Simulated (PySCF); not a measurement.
# CH₂F₄SeSi: core binding energies at several levels of theory, part 3 of 4

PySCF 2.14.0. Atoms count from 0.

### 8 Core holes by ΔSCF: SCAN, X2C

Job settings and geometry (Å):

```
{"job": {"kind": "xps", "basis": "pcX-1"}, "charge": 0, "multiplicity": 1}
F      1.424896    -1.451299     0.102955
C      1.582464    -0.207634    -0.399647
Se     0.446930     1.113755     0.520144
Si    -1.461598     0.297696    -0.305407
F     -1.182530    -0.370165    -1.737658
F     -2.535715     1.469423    -0.486754
F     -2.158588    -0.816893     0.605204
H      2.610806     0.147291    -0.232501
H      1.331531    -0.199333    -1.469153
```

With the program's defaults for keys left out, this is: delta-SCF UKS SCAN, pcX-1 on the ionised atom, pcseg-1 elsewhere, spin-free X2C.

The program printed:

```text
ground state, core basis on atom 0 (F), 135 functions
  cycle   1  E = -3152.37795766  |g| = 9.21e-01
  cycle   2  E = -3152.09265032  |g| = 1.65e+00
  cycle   3  E = -3152.51248566  |g| = 9.61e-02
  cycle   4  E = -3152.51438930  |g| = 4.80e-02
  cycle   5  E = -3152.51502279  |g| = 1.32e-02
  cycle   6  E = -3152.51505789  |g| = 4.07e-03
  cycle   7  E = -3152.51506093  |g| = 1.52e-03
  cycle   8  E = -3152.51505909  |g| = 3.54e-04
  E(ground) = -3152.54230821 Eh
hole in F 1s of atom 0
  cycle   1  E = -3126.14667659  |g| = 2.57e+00
  cycle   2  E = -3125.16507171  |g| = 2.45e+00
  cycle   3  E = -3126.50366727  |g| = 8.97e-01
  cycle   4  E = -3126.88681548  |g| = 4.90e-01
  cycle   5  E = -3127.02059576  |g| = 9.11e-02
  cycle   6  E = -3127.02314951  |g| = 5.88e-02
  cycle   7  E = -3127.02426681  |g| = 1.11e-02
  cycle   8  E = -3127.02430805  |g| = 4.02e-03
  cycle   9  E = -3127.02431614  |g| = 1.55e-03
  cycle  10  E = -3127.02431684  |g| = 5.12e-04
  cycle  11  E = -3127.02431695  |g| = 2.64e-04
  E(ion) = -3127.05763134 Eh   <S^2> = 0.7571   hole on atom = 1.000   binding energy = 693.473 eV
ground state, core basis on atom 1 (C), 135 functions
  cycle   1  E = -3152.51692870  |g| = 4.26e-02
  cycle   2  E = -3152.51653816  |g| = 5.75e-02
  cycle   3  E = -3152.51723626  |g| = 8.39e-03
  cycle   4  E = -3152.51725028  |g| = 2.96e-03
  cycle   5  E = -3152.51725775  |g| = 1.17e-03
  cycle   6  E = -3152.51725398  |g| = 1.42e-04
  E(ground) = -3152.54242856 Eh
hole in C 1s of atom 1
  cycle   1  E = -3141.13472959  |g| = 1.50e+00
  cycle   2  E = -3138.45105382  |g| = 2.54e+00
  cycle   3  E = -3141.06543525  |g| = 1.13e+00
  cycle   4  E = -3141.62244741  |g| = 4.79e-01
  cycle   5  E = -3141.68902310  |g| = 1.74e-01
  cycle   6  E = -3141.70046153  |g| = 4.23e-02
  cycle   7  E = -3141.70127914  |g| = 1.37e-02
  cycle   8  E = -3141.70134430  |g| = 6.72e-03
  cycle   9  E = -3141.70136717  |g| = 2.12e-03
  cycle  10  E = -3141.70137081  |g| = 1.37e-03
  cycle  11  E = -3141.70137072  |g| = 8.22e-04
  cycle  12  E = -3141.70137130  |g| = 2.78e-04
  E(ion) = -3141.72777456 Eh   <S^2> = 0.7752   hole on atom = 1.000   binding energy = 294.282 eV
ground state, core basis on atom 3 (Si), 147 functions
  cycle   1  E = -3152.62347332  |g| = 1.92e-01
  cycle   2  E = -3152.62298909  |g| = 7.89e-02
  cycle   3  E = -3152.62275662  |g| = 7.74e-02
  cycle   4  E = -3152.62410706  |g| = 1.17e-02
  cycle   5  E = -3152.62413274  |g| = 1.75e-03
  cycle   6  E = -3152.62413492  |g| = 4.48e-04
  E(ground) = -3152.60821453 Eh
hole in Si 1s of atom 3
  cycle   1  E = -3083.55592719  |g| = 4.35e+00
  cycle   2  E = -3082.83947989  |g| = 2.48e+00
  cycle   3  E = -3083.56930099  |g| = 1.25e+00
  cycle   4  E = -3084.53249573  |g| = 3.62e-01
  cycle   5  E = -3084.57193928  |g| = 2.04e-01
  cycle   6  E = -3084.58710288  |g| = 6.90e-02
  cycle   7  E = -3084.58899687  |g| = 1.83e-02
  cycle   8  E = -3084.58915921  |g| = 1.00e-02
  cycle   9  E = -3084.58919003  |g| = 1.39e-03
  cycle  10  E = -3084.58919089  |g| = 1.09e-03
  cycle  11  E = -3084.58919142  |g| = 4.41e-04
  E(ion) = -3084.58449036 Eh   <S^2> = 0.7521   hole on atom = 1.000   binding energy = 1851.020 eV
hole in Si 2p of atom 3
  cycle   1  E = -3148.22384636  |g| = 1.23e+00
  cycle   2  E = -3147.68741167  |g| = 1.42e+00
  cycle   3  E = -3148.38534828  |g| = 4.86e-01
  cycle   4  E = -3148.52803359  |g| = 9.89e-02
  cycle   5  E = -3148.53175679  |g| = 5.43e-02
  cycle   6  E = -3148.53267167  |g| = 2.11e-02
  cycle   7  E = -3148.53282195  |g| = 4.68e-03
  cycle   8  E = -3148.53282398  |g| = 3.58e-03
  cycle   9  E = -3148.53283112  |g| = 4.12e-04
  E(ion) = -3148.52988706 Eh   <S^2> = 0.7519   hole on atom = 1.003   binding energy = 110.977 eV
  2p3/2 = 110.798 eV   2p1/2 = 111.422 eV
ground state, core basis on atom 4 (F), 135 functions
  cycle   1  E = -3152.51560149  |g| = 5.74e-02
  cycle   2  E = -3152.51503128  |g| = 7.15e-02
  cycle   3  E = -3152.51606040  |g| = 1.48e-02
  cycle   4  E = -3152.51608842  |g| = 5.84e-03
  cycle   5  E = -3152.51609696  |g| = 9.21e-04
  cycle   6  E = -3152.51609516  |g| = 3.14e-04
  E(ground) = -3152.54466085 Eh
hole in F 1s of atom 4
  cycle   1  E = -3126.13939711  |g| = 2.57e+00
  cycle   2  E = -3125.95895737  |g| = 2.13e+00
  cycle   3  E = -3126.90393249  |g| = 4.64e-01
  cycle   4  E = -3126.93440698  |g| = 3.70e-01
  cycle   5  E = -3127.01461234  |g| = 4.22e-02
  cycle   6  E = -3127.01509635  |g| = 2.65e-02
  cycle   7  E = -3127.01533900  |g| = 5.46e-03
  cycle   8  E = -3127.01535217  |g| = 1.87e-03
  cycle   9  E = -3127.01535325  |g| = 9.33e-04
  cycle  10  E = -3127.01535128  |g| = 2.29e-04
  E(ion) = -3127.05033663 Eh   <S^2> = 0.7562   hole on atom = 1.000   binding energy = 693.736 eV
```

It took 10 s on 1 thread of AMD EPYC 9R45, shared host; peak memory 0.63 GiB.

Binding energies by hole, beside the orbital energy of the ground state; the difference holds orbital relaxation and, for a density functional, its self-interaction error:

| hole | stands for | environment | ΔSCF (eV; 2p as the shell's mean) | −ε (eV) | ⟨S²⟩ |
| --- | --- | --- | --- | --- | --- |
| F1s on F0 | F0 | fluorine on an sp3 carbon | 693.47 | 667.0 | 0.757 |
| C1s on C1 | C1 | sp3 CH2 bonded to F and Se | 294.28 | 277.4 | 0.775 |
| Si1s on Si3 | Si3 | silicon bonded to 3 F, Se | 1851.02 | 1797.3 | 0.752 |
| Si2p on Si3 | Si3 | silicon bonded to 3 F, Se | 111.01 | 99.8 | 0.752 |
| F1s on F4 | F4, F5, F6 | fluorine bonded to Si | 693.74 | 667.2 | 0.756 |

Each hole run stands for the others of its class of like atoms.

With the spin-orbit splitting: Si3 2p3/2 110.80, 2p1/2 111.42 eV. The table gives each 2p level as the mean over the whole 2p shell (two parts 2p3/2, one part 2p1/2), which differs a little from the single hole in the log.

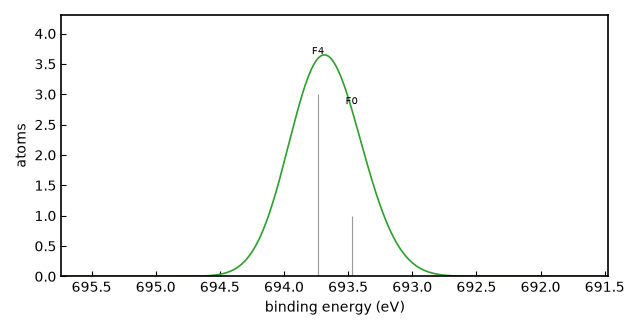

The F1s photoelectron lines, weighted by the number of atoms. Lines are broadened to a width of 0.60 eV (Gaussian).

### 9 Core holes by ΔSCF: SCAN, X2C

Same as in step 8 but for these lines:

```diff
@@ -1,2 +1,2 @@
-{"job": {"kind": "xps", "basis": "pcX-1"}, "charge": 0, "multiplicity": 1}
+{"job": {"kind": "xps", "basis": "def2-TZVP"}, "charge": 0, "multiplicity": 1}
 F      1.424896    -1.451299     0.102955
```

With the program's defaults for keys left out, this is: delta-SCF UKS SCAN, def2-TZVP on the ionised atom, pcseg-1 elsewhere, spin-free X2C.

The program printed:

```text
ground state, core basis on atom 0 (F), 142 functions
  cycle   1  E = -3152.44055932  |g| = 9.13e-01
  cycle   2  E = -3152.14576650  |g| = 1.66e+00
  cycle   3  E = -3152.57521764  |g| = 1.00e-01
  cycle   4  E = -3152.57718479  |g| = 5.28e-02
  cycle   5  E = -3152.57787249  |g| = 1.44e-02
  cycle   6  E = -3152.57790617  |g| = 3.99e-03
  cycle   7  E = -3152.57791265  |g| = 1.42e-03
  cycle   8  E = -3152.57791055  |g| = 3.64e-04
  E(ground) = -3152.60542007 Eh
hole in F 1s of atom 0
  cycle   1  E = -3126.19580858  |g| = 2.46e+00
  cycle   2  E = -3125.23657134  |g| = 2.23e+00
  cycle   3  E = -3126.49769042  |g| = 9.37e-01
  cycle   4  E = -3126.96090677  |g| = 4.34e-01
  cycle   5  E = -3127.05925820  |g| = 1.05e-01
  cycle   6  E = -3127.06297089  |g| = 5.84e-02
  cycle   7  E = -3127.06405337  |g| = 1.08e-02
  cycle   8  E = -3127.06409583  |g| = 4.03e-03
  cycle   9  E = -3127.06410108  |g| = 1.56e-03
  cycle  10  E = -3127.06410182  |g| = 4.83e-04
  E(ion) = -3127.09816583 Eh   <S^2> = 0.7568   hole on atom = 1.000   binding energy = 694.088 eV
ground state, core basis on atom 1 (C), 142 functions
  cycle   1  E = -3152.54277215  |g| = 7.82e-02
  cycle   2  E = -3152.54075473  |g| = 1.36e-01
  cycle   3  E = -3152.54369918  |g| = 6.58e-03
  cycle   4  E = -3152.54370625  |g| = 2.10e-03
  cycle   5  E = -3152.54371170  |g| = 9.49e-04
  cycle   6  E = -3152.54371270  |g| = 1.38e-04
  E(ground) = -3152.56927893 Eh
hole in C 1s of atom 1
  cycle   1  E = -3141.16104848  |g| = 1.47e+00
  cycle   2  E = -3138.53667534  |g| = 2.38e+00
  cycle   3  E = -3141.04267673  |g| = 1.15e+00
  cycle   4  E = -3141.62876308  |g| = 4.86e-01
  cycle   5  E = -3141.70138080  |g| = 1.76e-01
  cycle   6  E = -3141.71272361  |g| = 4.13e-02
  cycle   7  E = -3141.71360909  |g| = 1.21e-02
  cycle   8  E = -3141.71365590  |g| = 6.78e-03
  cycle   9  E = -3141.71367972  |g| = 2.14e-03
  cycle  10  E = -3141.71368334  |g| = 1.26e-03
  cycle  11  E = -3141.71368518  |g| = 7.51e-04
  cycle  12  E = -3141.71368311  |g| = 2.54e-04
  E(ion) = -3141.74010785 Eh   <S^2> = 0.7739   hole on atom = 1.000   binding energy = 294.677 eV
ground state, core basis on atom 3 (Si), 144 functions
  cycle   1  E = -3152.59147513  |g| = 9.32e-02
  cycle   2  E = -3152.59004957  |g| = 1.28e-01
  cycle   3  E = -3152.59294379  |g| = 2.08e-02
  cycle   4  E = -3152.59301027  |g| = 3.66e-03
  cycle   5  E = -3152.59300874  |g| = 1.96e-03
  cycle   6  E = -3152.59300902  |g| = 2.10e-04
  E(ground) = -3152.57768333 Eh
hole in Si 1s of atom 3
  cycle   1  E = -3083.51161198  |g| = 2.95e+00
  cycle   2  E = -3082.54225310  |g| = 2.26e+00
  cycle   3  E = -3083.56899822  |g| = 1.14e+00
  cycle   4  E = -3084.39811168  |g| = 2.67e-01
  cycle   5  E = -3084.41164196  |g| = 1.91e-01
  cycle   6  E = -3084.42675726  |g| = 4.99e-02
  cycle   7  E = -3084.42770815  |g| = 1.54e-02
  cycle   8  E = -3084.42783059  |g| = 8.36e-03
  cycle   9  E = -3084.42785357  |g| = 1.20e-03
  cycle  10  E = -3084.42785443  |g| = 7.21e-04
  cycle  11  E = -3084.42785316  |g| = 4.02e-04
  E(ion) = -3084.42346949 Eh   <S^2> = 0.7518   hole on atom = 1.000   binding energy = 1854.571 eV
hole in Si 2p of atom 3
  cycle   1  E = -3148.19943371  |g| = 1.19e+00
  cycle   2  E = -3147.52658707  |g| = 1.48e+00
  cycle   3  E = -3148.34491486  |g| = 5.12e-01
  cycle   4  E = -3148.50229727  |g| = 1.02e-01
  cycle   5  E = -3148.50640652  |g| = 5.31e-02
  cycle   6  E = -3148.50728444  |g| = 2.17e-02
  cycle   7  E = -3148.50744947  |g| = 4.42e-03
  cycle   8  E = -3148.50745081  |g| = 3.33e-03
  cycle   9  E = -3148.50745912  |g| = 4.42e-04
  E(ion) = -3148.50645833 Eh   <S^2> = 0.7519   hole on atom = 1.003   binding energy = 110.784 eV
  2p3/2 = 110.607 eV   2p1/2 = 111.220 eV
ground state, core basis on atom 4 (F), 142 functions
  cycle   1  E = -3152.57820967  |g| = 7.67e-02
  cycle   2  E = -3152.57674045  |g| = 1.22e-01
  cycle   3  E = -3152.57895196  |g| = 1.43e-02
  cycle   4  E = -3152.57898800  |g| = 4.67e-03
  cycle   5  E = -3152.57899220  |g| = 9.35e-04
  cycle   6  E = -3152.57898818  |g| = 3.05e-04
  E(ground) = -3152.60680605 Eh
hole in F 1s of atom 4
  cycle   1  E = -3126.19428928  |g| = 2.46e+00
  cycle   2  E = -3126.06108011  |g| = 1.89e+00
  cycle   3  E = -3126.93020830  |g| = 5.00e-01
  cycle   4  E = -3126.98923380  |g| = 3.49e-01
  cycle   5  E = -3127.05765925  |g| = 4.84e-02
  cycle   6  E = -3127.05827987  |g| = 2.70e-02
  cycle   7  E = -3127.05854255  |g| = 5.21e-03
  cycle   8  E = -3127.05855664  |g| = 1.88e-03
  cycle   9  E = -3127.05855550  |g| = 8.69e-04
  cycle  10  E = -3127.05855869  |g| = 2.46e-04
  E(ion) = -3127.09354508 Eh   <S^2> = 0.7560   hole on atom = 1.000   binding energy = 694.251 eV
```

It took 12 s on 1 thread of AMD EPYC 9R45, shared host; peak memory 0.63 GiB.

The holes in one table. −ε is the ground-state orbital energy:

| hole | stands for | environment | ΔSCF (eV; 2p as the shell's mean) | −ε (eV) | ⟨S²⟩ |
| --- | --- | --- | --- | --- | --- |
| F1s on F0 | F0 | fluorine on an sp3 carbon | 694.09 | 667.5 | 0.757 |
| C1s on C1 | C1 | sp3 CH2 bonded to F and Se | 294.68 | 277.4 | 0.774 |
| Si1s on Si3 | Si3 | silicon bonded to 3 F, Se | 1854.57 | 1798.0 | 0.752 |
| Si2p on Si3 | Si3 | silicon bonded to 3 F, Se | 110.81 | 99.6 | 0.752 |
| F1s on F4 | F4, F5, F6 | fluorine bonded to Si | 694.25 | 667.6 | 0.756 |

Each hole run stands for the others of its class of like atoms.

With the spin-orbit splitting: Si3 2p3/2 110.61, 2p1/2 111.22 eV. The table gives each 2p level as the mean over the whole 2p shell (two parts 2p3/2, one part 2p1/2), which differs a little from the single hole in the log.

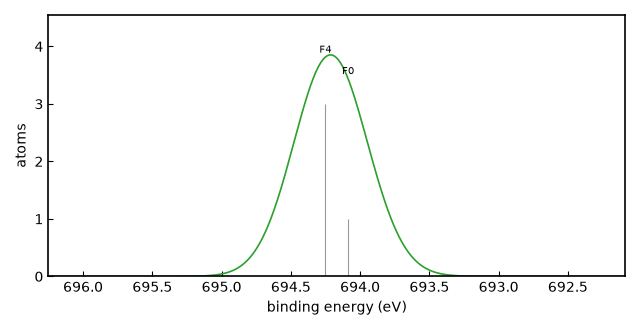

The F1s photoelectron lines, weighted by the number of atoms. Lines are broadened to a width of 0.60 eV (Gaussian).

(Continued in part 4 of 4.)
